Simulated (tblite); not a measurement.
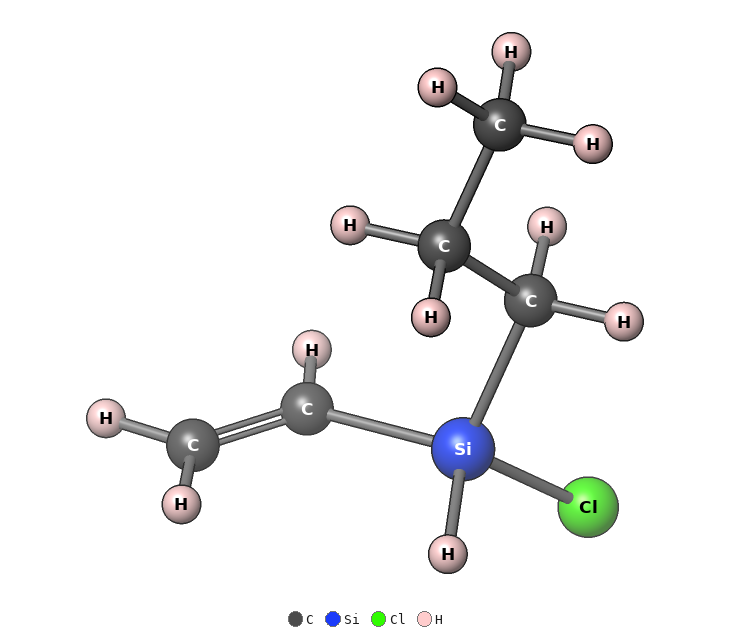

Depth is shown by fading: the farther an atom, the more it takes the colour of the background. Computed geometry: GFN2-xTB optimisation. A GFN2-xTB frequency run at this geometry shows a minimum.

List the symmetry elements and name the point group.

Answer. It has no symmetry element but the identity, so the point group is C1. The group has 1 operation. The geometry is chiral, and symmetry allows a dipole moment.

Cost: the GFN2-xTB harmonic vibrations run behind this (18 atoms in its input) took 1.1 s (wall time) on one thread of Arm Neoverse N1, with a peak memory of 0.18 GiB. The host was shared with other jobs, which can slow a run.
